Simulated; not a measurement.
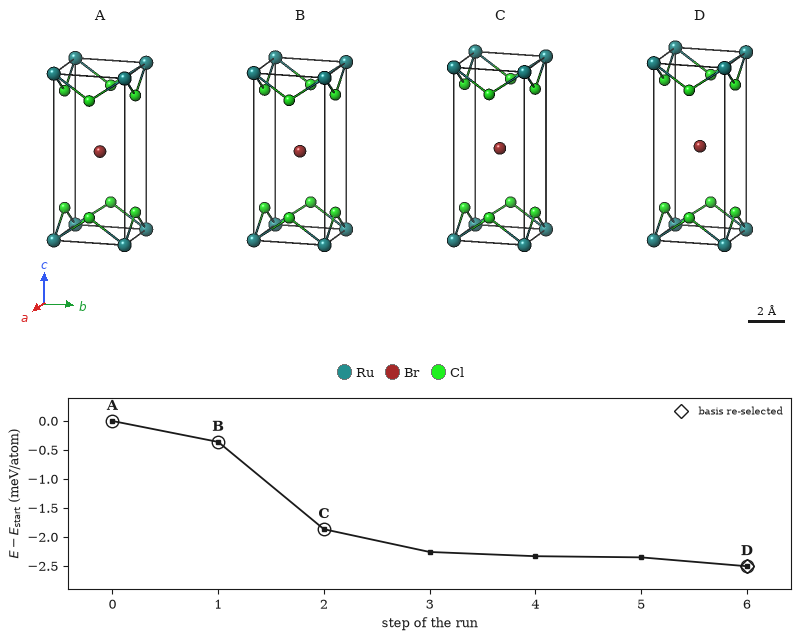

Frames of a relaxation of solid RuBrCl$_{4}$ (a generated structure, set up in P4/mmm), marked on the history of the run. The picture is a ball-and-stick view of the cell of the calculation, seen slightly off an axis.

The calculation used DFT PBE, scalar-relativistic, plane waves, PAW. (plane-wave cutoff 420 eV; k-point mesh 10 × 10 × 4; occupations gaussian; smearing width 0.1 eV; collinear spin; cell and atoms relaxed; force threshold 0.01 eV/Å; at most 80 steps)

Q: What happens along the run?

A: The largest moves relative to the cell, 0.091 Å, are those of Cl atoms. Br and Ru stay in place. The volume changes by +6.1 %, with a = b 4.123 → 4.119 Å (−0.1 %), c 9.516 → 10.118 Å (+6.3 %). The space group stays P4/mmm (No. 123). The energy falls by 2.5 meV per atom in 5 accepted moves (6 points after the start). Largest force component: 0.041 eV/Å at the start, 0.00023 eV/Å at the end. Pressure: 0.04 GPa at the start and 0.01 GPa at the end. At 1 point the geometry stayed and the basis and grid were re-selected for the new cell (energy shift of 0.2 meV per atom at most each time). Energy changes below include the shifts from bases selected anew. From step 0 to 1: volume +0.3 %, energy −0.4 meV per atom. From step 1 to 2: Cl atoms move most (0.05 Å), volume +2.8 %, energy −1.5 meV per atom. From step 2 to 6: Cl atoms move most (0.03 Å), volume +2.9 %, energy −0.6 meV per atom.

```json
{"step": "0", "E − E(0), meV/atom": "0.00", "largest force component, eV/Å": "0.0415", "pressure, GPa": "0.04", "volume, Å³/atom": "26.963", "note": ""}
{"step": "1", "E − E(0), meV/atom": "-0.36", "largest force component, eV/Å": "0.0118", "pressure, GPa": "0.14", "volume, Å³/atom": "27.041", "note": ""}
{"step": "2", "E − E(0), meV/atom": "-1.86", "largest force component, eV/Å": "0.0402", "pressure, GPa": "0.38", "volume, Å³/atom": "27.799", "note": ""}
{"step": "3", "E − E(0), meV/atom": "-2.26", "largest force component, eV/Å": "0.0448", "pressure, GPa": "0.13", "volume, Å³/atom": "28.346", "note": ""}
{"step": "4", "E − E(0), meV/atom": "-2.33", "largest force component, eV/Å": "0.0251", "pressure, GPa": "-0.06", "volume, Å³/atom": "28.617", "note": ""}
{"step": "5", "E − E(0), meV/atom": "-2.35", "largest force component, eV/Å": "0.0003", "pressure, GPa": "0.00", "volume, Å³/atom": "28.613", "note": ""}
{"step": "6", "E − E(0), meV/atom": "-2.50", "largest force component, eV/Å": "0.0002", "pressure, GPa": "0.01", "volume, Å³/atom": "28.613", "note": "same geometry, new basis"}
```

Run time: the PBE cell relaxation behind this (6 atoms in its input) took 7.4 min of wall time on one thread of Intel Xeon at 2.7 GHz, with a peak memory of 0.8 GiB. Command: `dft run input.yaml --threads 1 --pin off --max-ram 2560MiB --backend cpu --events-out ev --progress --plain --runs-dir out`. The host was shared with other jobs. The program was a development build.
